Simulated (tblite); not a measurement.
## Geometry relaxation, with input and output: C₄H₇F₂

System: C₄H₇F₂, multiplicity 2, SMILES CCC[C](F)F.
Method: GFN2-xTB geometry optimisation, gas phase (tblite 0.8.0).

It belongs to a series of runs on one base structure; here: X = H replaced by nPr.

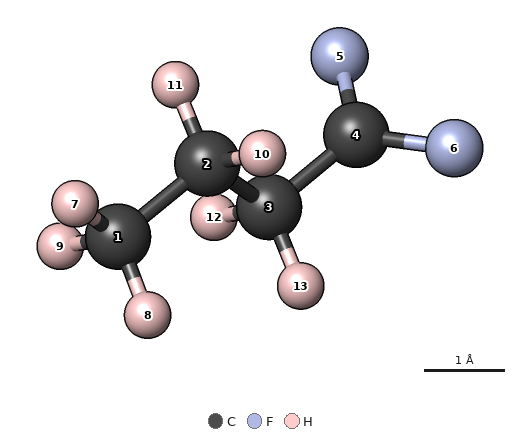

**Figure 1.** The starting structure (ball-and-stick view, seen at a tilt; atoms are numbered from 1 in the order of the input).

## Input file
```
{"job": {"kind": "relax", "xc": "GFN2-xTB", "basis": "xTB"}, "charge": 0, "multiplicity": 2}
C     -1.721100     0.218900     0.496700
C     -0.223600     0.358500     0.598300
C      0.499400    -0.400900    -0.512400
C      1.967800    -0.256900    -0.411000
F      2.603000     0.756700    -1.004000
F      2.670000    -1.162100     0.314200
H     -2.217600     0.769900     1.307700
H     -2.031100    -0.822300     0.562700
H     -2.086100     0.628700    -0.449700
H      0.100300    -0.034100     1.586700
H      0.048000     1.415000     0.577600
H      0.167300    -0.012200    -1.487600
H      0.219500    -1.458500    -0.475600
```

The first line tells a small driver script what to run in tblite; the rest is the geometry in Å.

Run on 1 CPU thread, shared host.

Launched with:
```bash
OMP_NUM_THREADS=1 python <driver script> task.json out
```

## Output
```
step      E/eV     max force
  0    -585.63746    1.134
  1    -585.68619    0.703
  2    -585.71027    0.479
  3    -585.73174    0.403
  4    -585.74048    0.409
  5    -585.74864    0.415
  6    -585.75902    0.498
  7    -585.77187    0.693
  8    -585.78384    0.509
  9    -585.79729    0.227
 10    -585.80087    0.196
 11    -585.80665    0.320
 12    -585.81096    0.219
 13    -585.81568    0.177
 14    -585.81940    0.242
 15    -585.82440    0.275
 16    -585.82869    0.189
 17    -585.83259    0.139
 18    -585.83580    0.130
 19    -585.83853    0.175
 20    -585.84060    0.112
 21    -585.84208    0.079
 22    -585.84305    0.081
 23    -585.84370    0.094
 24    -585.84416    0.065
 25    -585.84463    0.080
 26    -585.84528    0.086
 27    -585.84612    0.091
 28    -585.84698    0.083
 29    -585.84760    0.075
 30    -585.84799    0.068
 31    -585.84831    0.055
 32    -585.84866    0.054
 33    -585.84895    0.034
 34    -585.84908    0.024
 35    -585.84912    0.012
 36    -585.84914    0.013
 37    -585.84916    0.011
 38    -585.84916    0.006
```

## Trajectory as extended XYZ (Å, eV, eV/Å), 17 of the 39 frames kept, from step=0 to step=38
```
13
Properties=species:S:1:pos:R:3:forces:R:3 step=0 energy=-585.63746
C    -1.7211    0.2189    0.4967   -0.7080   0.2350  -0.0060
C    -0.2236    0.3585    0.5983    0.1300   0.0260   1.0770
C     0.4994   -0.4009   -0.5124    0.2790   0.0060  -0.5360
C     1.9678   -0.2569   -0.4110   -0.8560  -0.7410   0.0570
F     2.6030    0.7567   -1.0040    0.4400  -0.3130   0.3320
F     2.6700   -1.1621    0.3142    0.1770   0.8360  -0.4890
H    -2.2176    0.7699    1.3077    0.1830  -0.1720  -0.2300
H    -2.0311   -0.8223    0.5627    0.0470   0.0160  -0.0220
H    -2.0861    0.6287   -0.4497    0.0560  -0.0970   0.1260
H     0.1003   -0.0341    1.5867   -0.0640   0.1320  -0.5070
H     0.0480    1.4150    0.5776    0.0520   0.0000  -0.1210
H     0.1673   -0.0122   -1.4876    0.1220   0.0290   0.1920
H     0.2195   -1.4585   -0.4756    0.1440   0.0430   0.1270
13
Properties=species:S:1:pos:R:3:forces:R:3 step=2 energy=-585.71027
C    -1.7362    0.2231    0.4975    0.1060  -0.0580   0.0110
C    -0.2254    0.3608    0.6203   -0.1940   0.0490  -0.2570
C     0.5014   -0.4017   -0.5224   -0.3050   0.0300   0.1900
C     1.9463   -0.2743   -0.4157   -0.0560  -0.0640  -0.3540
F     2.6154    0.7407   -0.9890    0.1750  -0.3160   0.3150
F     2.6784   -1.1355    0.2996    0.2920   0.2870  -0.0720
H    -2.2145    0.7663    1.3030   -0.1170   0.0560   0.0860
H    -2.0301   -0.8215    0.5619   -0.0220  -0.0080  -0.0140
H    -2.0850    0.6266   -0.4478   -0.0200   0.0110  -0.0530
H     0.1005   -0.0327    1.5769    0.0910  -0.0950   0.1450
H     0.0500    1.4150    0.5743    0.0320   0.0110  -0.0200
H     0.1705   -0.0094   -1.4836   -0.0160   0.1280  -0.0460
H     0.2243   -1.4569   -0.4714    0.0340  -0.0300   0.0700
13
Properties=species:S:1:pos:R:3:forces:R:3 step=5 energy=-585.74864
C    -1.7415    0.2236    0.4997   -0.0440   0.0310   0.0190
C    -0.2358    0.3644    0.6202    0.0900  -0.0060   0.0760
C     0.4794   -0.3988   -0.5160    0.1840  -0.0330  -0.0820
C     1.9339   -0.3009   -0.4543    0.2220  -0.2310  -0.2640
F     2.6417    0.7147   -0.9554    0.0020   0.2270   0.0070
F     2.7098   -1.0964    0.2903   -0.0260  -0.0350   0.1770
H    -2.2246    0.7682    1.3066   -0.0690  -0.0130  -0.0160
H    -2.0323   -0.8225    0.5603   -0.0260   0.0140   0.0050
H    -2.0869    0.6259   -0.4504   -0.0220  -0.0050   0.0300
H     0.1057   -0.0373    1.5779   -0.0420   0.0360  -0.0350
H     0.0526    1.4158    0.5704   -0.0320   0.0020   0.0130
H     0.1675    0.0036   -1.4838   -0.1100  -0.0040   0.0580
H     0.2259   -1.4599   -0.4619   -0.1270   0.0170   0.0140
13
Properties=species:S:1:pos:R:3:forces:R:3 step=7 energy=-585.77187
C    -1.7440    0.2258    0.5035   -0.1290   0.0360  -0.0190
C    -0.2338    0.3652    0.6180    0.1260   0.0180   0.3310
C     0.4756   -0.3985   -0.5134    0.5840  -0.1440  -0.3440
C     1.9575   -0.3445   -0.5191    0.1100  -0.1950  -0.0520
F     2.6617    0.7228   -0.9291   -0.2990   0.0650   0.0730
F     2.7334   -1.0750    0.3081   -0.4110   0.1280  -0.0160
H    -2.2437    0.7702    1.3106    0.1330  -0.1160  -0.1740
H    -2.0379   -0.8227    0.5597    0.0170   0.0890   0.0210
H    -2.0918    0.6258   -0.4507    0.0180  -0.0230   0.1190
H     0.1058   -0.0381    1.5792   -0.0540   0.0850  -0.0960
H     0.0507    1.4172    0.5698   -0.0090   0.0180   0.0170
H     0.1509    0.0143   -1.4798   -0.0180  -0.1480   0.1920
H     0.2111   -1.4622   -0.4531   -0.0670   0.1860  -0.0520
13
Properties=species:S:1:pos:R:3:forces:R:3 step=10 energy=-585.80087
C    -1.7407    0.2258    0.5023    0.1430  -0.0430  -0.0460
C    -0.2226    0.3647    0.6221    0.0400  -0.0010  -0.0740
C     0.5036   -0.4049   -0.5244   -0.1770   0.0300   0.0780
C     1.9779   -0.3694   -0.5533   -0.1020   0.0100  -0.0540
F     2.6447    0.7393   -0.9169   -0.1560  -0.0300   0.1120
F     2.7138   -1.0686    0.3251   -0.1410   0.0850   0.0470
H    -2.2434    0.7656    1.3037    0.1230  -0.0090  -0.0200
H    -2.0396   -0.8183    0.5614    0.0310  -0.0190   0.0040
H    -2.0932    0.6259   -0.4452    0.0300   0.0170  -0.0240
H     0.1040   -0.0343    1.5808    0.0580  -0.0060   0.0560
H     0.0494    1.4193    0.5725    0.0510   0.0050   0.0090
H     0.1422    0.0078   -1.4690    0.0520  -0.0350  -0.0420
H     0.1993   -1.4523   -0.4555    0.0480  -0.0040  -0.0460
13
Properties=species:S:1:pos:R:3:forces:R:3 step=12 energy=-585.81096
C    -1.7289    0.2225    0.4974    0.0290  -0.0030   0.0040
C    -0.2141    0.3647    0.6221    0.0110  -0.0020  -0.0360
C     0.5014   -0.4052   -0.5245   -0.2180   0.0020   0.0180
C     1.9696   -0.3806   -0.5703    0.0490   0.0670   0.0610
F     2.6233    0.7432   -0.9009   -0.0610   0.0820   0.0250
F     2.6913   -1.0558    0.3353   -0.0390  -0.0230   0.1080
H    -2.2289    0.7618    1.2975    0.0690   0.0470   0.0660
H    -2.0364   -0.8180    0.5624    0.0690  -0.0530  -0.0270
H    -2.0898    0.6271   -0.4447    0.0710  -0.0030  -0.0630
H     0.1087   -0.0327    1.5845    0.0650  -0.0050   0.0000
H     0.0544    1.4206    0.5740    0.0660  -0.0070  -0.0040
H     0.1447    0.0012   -1.4682   -0.0630   0.0620  -0.1560
H     0.2002   -1.4485   -0.4610   -0.0480  -0.1650   0.0050
13
Properties=species:S:1:pos:R:3:forces:R:3 step=14 energy=-585.81940
C    -1.7176    0.2198    0.4935   -0.1090   0.0500   0.0570
C    -0.2068    0.3644    0.6207   -0.0270  -0.0070   0.0480
C     0.4876   -0.4060   -0.5251    0.0690  -0.1170  -0.2000
C     1.9595   -0.3804   -0.5719    0.0130   0.0230   0.1140
F     2.5998    0.7538   -0.8905    0.0000   0.0620   0.0500
F     2.6676   -1.0511    0.3505   -0.0100   0.0460   0.0500
H    -2.2096    0.7616    1.2963   -0.0010   0.0440   0.0680
H    -2.0279   -0.8211    0.5613    0.0880  -0.0040  -0.0400
H    -2.0812    0.6276   -0.4481    0.0920  -0.0360  -0.0140
H     0.1168   -0.0313    1.5865    0.0490  -0.0020  -0.0840
H     0.0632    1.4207    0.5751    0.0590  -0.0260  -0.0290
H     0.1448   -0.0020   -1.4780   -0.1200   0.0420  -0.0450
H     0.1995   -1.4555   -0.4666   -0.1040  -0.0750   0.0240
13
Properties=species:S:1:pos:R:3:forces:R:3 step=17 energy=-585.83259
C    -1.7085    0.2217    0.4957    0.0670   0.0200   0.0310
C    -0.1971    0.3608    0.6157    0.0400  -0.0500  -0.1090
C     0.4730   -0.4215   -0.5477    0.0500   0.0070   0.0270
C     1.9476   -0.3811   -0.5703   -0.0250   0.0490   0.0470
F     2.5626    0.7785   -0.8596    0.0000  -0.0610   0.0870
F     2.6308   -1.0323    0.3856    0.0060   0.0940  -0.0100
H    -2.1841    0.7680    1.3049   -0.0970  -0.0070  -0.0040
H    -2.0033   -0.8250    0.5548   -0.0030   0.0650   0.0240
H    -2.0559    0.6239   -0.4545   -0.0070   0.0030   0.0620
H     0.1381   -0.0316    1.5786    0.0350  -0.0630  -0.1010
H     0.0857    1.4156    0.5711    0.0230  -0.0770  -0.0850
H     0.1253   -0.0027   -1.4973   -0.0440  -0.0940   0.0930
H     0.1812   -1.4738   -0.4734   -0.0460   0.1130  -0.0630
13
Properties=species:S:1:pos:R:3:forces:R:3 step=19 energy=-585.83853
C    -1.7018    0.2250    0.4999    0.0720  -0.0080  -0.0100
C    -0.1900    0.3558    0.6073    0.0220   0.0010  -0.0290
C     0.4706   -0.4292   -0.5585   -0.1010   0.0720   0.1240
C     1.9425   -0.3814   -0.5693    0.0120   0.0270  -0.0040
F     2.5479    0.7863   -0.8363    0.0220   0.0430   0.0090
F     2.6167   -1.0139    0.4024    0.0320  -0.0160   0.0610
H    -2.1812    0.7708    1.3091   -0.0380  -0.0310  -0.0450
H    -1.9919   -0.8220    0.5534   -0.0520   0.0250   0.0620
H    -2.0444    0.6222   -0.4527   -0.0610   0.0510   0.0410
H     0.1512   -0.0368    1.5661    0.0480  -0.0880  -0.0390
H     0.0985    1.4075    0.5621    0.0320  -0.0240  -0.0940
H     0.1104   -0.0086   -1.4996    0.0100  -0.0710  -0.0050
H     0.1671   -1.4751   -0.4802    0.0020   0.0190  -0.0710
13
Properties=species:S:1:pos:R:3:forces:R:3 step=21 energy=-585.84208
C    -1.6951    0.2269    0.5021   -0.0470  -0.0070  -0.0130
C    -0.1848    0.3529    0.6020   -0.0230   0.0300   0.0690
C     0.4659   -0.4304   -0.5594   -0.0170   0.0010  -0.0060
C     1.9395   -0.3782   -0.5651    0.0110  -0.0160  -0.0080
F     2.5404    0.7930   -0.8232    0.0210   0.0690  -0.0100
F     2.6095   -1.0045    0.4143    0.0140  -0.0250   0.0500
H    -2.1817    0.7703    1.3086    0.0150  -0.0110  -0.0200
H    -1.9885   -0.8184    0.5567   -0.0490  -0.0150   0.0520
H    -2.0415    0.6243   -0.4486   -0.0560   0.0520   0.0100
H     0.1618   -0.0455    1.5555    0.0420  -0.0550   0.0130
H     0.1082    1.4013    0.5504    0.0380   0.0360  -0.0520
H     0.1027   -0.0172   -1.5006    0.0280  -0.0040  -0.0620
H     0.1593   -1.4741   -0.4889    0.0240  -0.0560  -0.0220
13
Properties=species:S:1:pos:R:3:forces:R:3 step=24 energy=-585.84416
C    -1.6954    0.2272    0.5023   -0.0190   0.0070   0.0150
C    -0.1839    0.3531    0.6028    0.0010  -0.0280  -0.0420
C     0.4633   -0.4319   -0.5614    0.0390  -0.0290  -0.0430
C     1.9393   -0.3758   -0.5617    0.0070   0.0050   0.0050
F     2.5367    0.8004   -0.8169   -0.0160  -0.0230   0.0230
F     2.6056   -1.0011    0.4235   -0.0180   0.0280  -0.0110
H    -2.1809    0.7700    1.3078    0.0000   0.0280   0.0390
H    -1.9917   -0.8176    0.5631   -0.0280   0.0060   0.0090
H    -2.0456    0.6302   -0.4453   -0.0270   0.0060   0.0130
H     0.1708   -0.0544    1.5512   -0.0100   0.0210  -0.0110
H     0.1164    1.4006    0.5403   -0.0060  -0.0210   0.0150
H     0.1025   -0.0223   -1.5065    0.0390   0.0080  -0.0130
H     0.1585   -1.4779   -0.4955    0.0380  -0.0090   0.0030
13
Properties=species:S:1:pos:R:3:forces:R:3 step=26 energy=-585.84528
C    -1.6981    0.2280    0.5038    0.0430   0.0110   0.0210
C    -0.1836    0.3508    0.6001    0.0030  -0.0370  -0.0780
C     0.4653   -0.4357   -0.5672   -0.0340   0.0160   0.0330
C     1.9400   -0.3755   -0.5610    0.0080   0.0090  -0.0100
F     2.5333    0.8037   -0.8106   -0.0040  -0.0040   0.0110
F     2.6017   -0.9962    0.4289    0.0040   0.0040   0.0130
H    -2.1797    0.7726    1.3112    0.0160   0.0190   0.0300
H    -1.9965   -0.8168    0.5679   -0.0190   0.0370  -0.0080
H    -2.0507    0.6343   -0.4424   -0.0130  -0.0220   0.0310
H     0.1752   -0.0574    1.5481   -0.0370   0.0340  -0.0450
H     0.1207    1.3986    0.5360   -0.0330  -0.0630   0.0200
H     0.1062   -0.0239   -1.5122    0.0330  -0.0090  -0.0030
H     0.1619   -1.4821   -0.4989    0.0340   0.0040  -0.0130
13
Properties=species:S:1:pos:R:3:forces:R:3 step=28 energy=-585.84698
C    -1.7003    0.2305    0.5080    0.0370   0.0090   0.0100
C    -0.1831    0.3443    0.5908   -0.0220  -0.0040  -0.0170
C     0.4671   -0.4415   -0.5759   -0.0550   0.0330   0.0530
C     1.9412   -0.3738   -0.5592    0.0080  -0.0020  -0.0060
F     2.5266    0.8102   -0.7990    0.0200   0.0310  -0.0070
F     2.5945   -0.9876    0.4397    0.0280  -0.0190   0.0320
H    -2.1754    0.7783    1.3190    0.0660   0.0010   0.0060
H    -2.0064   -0.8122    0.5759   -0.0030   0.0440  -0.0180
H    -2.0607    0.6400   -0.4343    0.0050  -0.0350   0.0300
H     0.1803   -0.0606    1.5384   -0.0470   0.0030  -0.0400
H     0.1260    1.3903    0.5292   -0.0440  -0.0340  -0.0050
H     0.1154   -0.0282   -1.5224    0.0020  -0.0240  -0.0080
H     0.1705   -1.4891   -0.5064    0.0060  -0.0030  -0.0300
13
Properties=species:S:1:pos:R:3:forces:R:3 step=31 energy=-585.84831
C    -1.7008    0.2329    0.5116   -0.0230  -0.0040  -0.0090
C    -0.1855    0.3396    0.5836    0.0030   0.0090   0.0170
C     0.4666   -0.4436   -0.5789    0.0350  -0.0150  -0.0250
C     1.9423   -0.3710   -0.5552    0.0050   0.0010   0.0120
F     2.5245    0.8158   -0.7935    0.0090  -0.0100   0.0120
F     2.5926   -0.9843    0.4476    0.0080   0.0180  -0.0060
H    -2.1653    0.7831    1.3261    0.0490   0.0130   0.0210
H    -2.0145   -0.8058    0.5801   -0.0030  -0.0180   0.0020
H    -2.0682    0.6412   -0.4267   -0.0050   0.0070  -0.0200
H     0.1783   -0.0634    1.5296   -0.0180  -0.0330   0.0250
H     0.1244    1.3834    0.5239   -0.0210   0.0400  -0.0200
H     0.1231   -0.0336   -1.5301   -0.0210  -0.0130   0.0040
H     0.1782   -1.4940   -0.5144   -0.0180   0.0040  -0.0140
13
Properties=species:S:1:pos:R:3:forces:R:3 step=33 energy=-585.84895
C    -1.7020    0.2338    0.5126   -0.0030  -0.0090  -0.0110
C    -0.1869    0.3383    0.5813    0.0230  -0.0100  -0.0170
C     0.4679   -0.4450   -0.5811    0.0250  -0.0140  -0.0190
C     1.9438   -0.3699   -0.5531    0.0050   0.0110   0.0090
F     2.5250    0.8183   -0.7898   -0.0030  -0.0240   0.0140
F     2.5934   -0.9815    0.4516   -0.0040   0.0200  -0.0150
H    -2.1549    0.7866    1.3315    0.0060   0.0110   0.0110
H    -2.0186   -0.8036    0.5818   -0.0060  -0.0280   0.0150
H    -2.0721    0.6417   -0.4244   -0.0120   0.0250  -0.0200
H     0.1746   -0.0676    1.5270   -0.0020  -0.0080   0.0200
H     0.1207    1.3832    0.5195   -0.0060   0.0140  -0.0020
H     0.1246   -0.0376   -1.5335   -0.0110   0.0040   0.0090
H     0.1802   -1.4960   -0.5199   -0.0110   0.0080   0.0070
13
Properties=species:S:1:pos:R:3:forces:R:3 step=36 energy=-585.84914
C    -1.7022    0.2336    0.5123    0.0030  -0.0030  -0.0050
C    -0.1859    0.3370    0.5795   -0.0040  -0.0030  -0.0020
C     0.4691   -0.4465   -0.5831   -0.0050   0.0010   0.0020
C     1.9446   -0.3698   -0.5530    0.0000   0.0000   0.0000
F     2.5243    0.8190   -0.7865    0.0040   0.0050  -0.0020
F     2.5926   -0.9786    0.4537    0.0030  -0.0020   0.0030
H    -2.1510    0.7880    1.3333    0.0080  -0.0040  -0.0090
H    -2.0202   -0.8040    0.5837    0.0010   0.0020   0.0050
H    -2.0740    0.6437   -0.4240   -0.0010   0.0050   0.0050
H     0.1742   -0.0693    1.5263   -0.0010   0.0050  -0.0050
H     0.1201    1.3829    0.5176   -0.0010  -0.0090   0.0010
H     0.1243   -0.0387   -1.5346   -0.0020   0.0050   0.0000
H     0.1798   -1.4967   -0.5215   -0.0030  -0.0010   0.0050
13
Properties=species:S:1:pos:R:3:forces:R:3 step=38 energy=-585.84916
C    -1.7020    0.2333    0.5118   -0.0020   0.0000   0.0000
C    -0.1860    0.3366    0.5790   -0.0040   0.0010   0.0040
C     0.4690   -0.4465   -0.5832    0.0000   0.0000   0.0000
C     1.9447   -0.3697   -0.5529   -0.0010  -0.0010   0.0000
F     2.5246    0.8190   -0.7864    0.0010   0.0030  -0.0020
F     2.5928   -0.9785    0.4538    0.0010  -0.0010   0.0020
H    -2.1502    0.7879    1.3329    0.0040  -0.0010  -0.0020
H    -2.0204   -0.8042    0.5842    0.0000   0.0020  -0.0010
H    -2.0743    0.6443   -0.4238    0.0000  -0.0020   0.0020
H     0.1740   -0.0691    1.5261    0.0000   0.0000  -0.0020
H     0.1198    1.3824    0.5176    0.0010  -0.0010  -0.0010
H     0.1241   -0.0383   -1.5345    0.0000   0.0020   0.0010
H     0.1795   -1.4966   -0.5211   -0.0010  -0.0010   0.0010
```

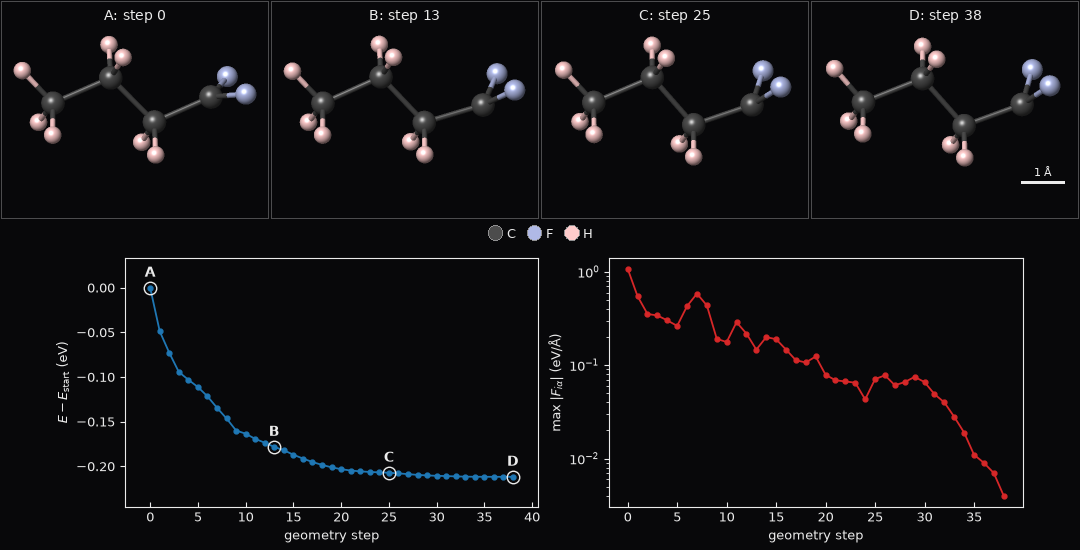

**Figure 2.** Frames of the relaxation (ball-and-stick view, seen at a tilt) above the curves, on which the letters mark them (steps are counted from 0).

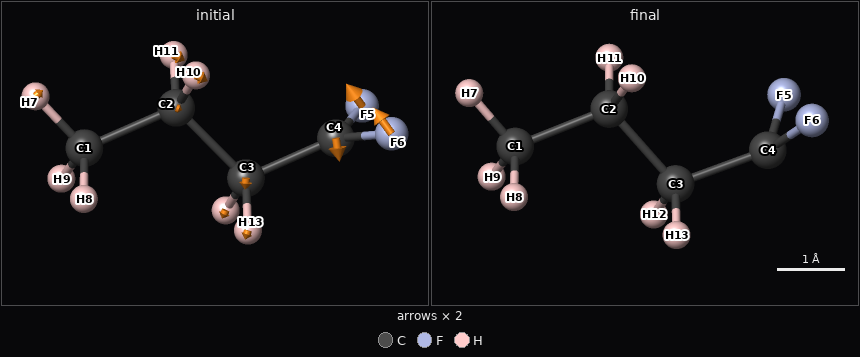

**Figure 3.** Before (left) and after (right) the relaxation, at one scale (ball-and-stick view, seen at a tilt). The orange arrows give the displacements, magnified 2 times. The largest moves after the best rigid fit, 0.24 Å, are those of F5 and F6. By element the largest moves are F 0.24 Å, C 0.18 Å, H 0.10 Å. Distances before and after: C2–H10 1.112 → 1.091 Å, C2–C3 1.527 → 1.547 Å, C1–C2 1.507 → 1.521 Å, C4–F6 1.356 → 1.343 Å. Among the angles that change: F5–C4–F6 119.9° → 108.9°, C3–C4–F5 121.1° → 118.3°. After 38 geometry steps the energy has fallen by 0.212 eV. The largest force component goes from 1.1 to 0.004 eV/Å. (Atoms are counted from 1 in the order of the input.)

## Key numbers

| quantity | value |
| --- | --- |
| outcome | converged |
| total energy | −585.8492 eV |
| peak memory | 0.18 GiB |

Run time: the GFN2-xTB geometry optimisation behind this (13 atoms in its input) took 0.15 s of wall time on one thread of Arm Neoverse V1. The machine was shared, so the time is rough.
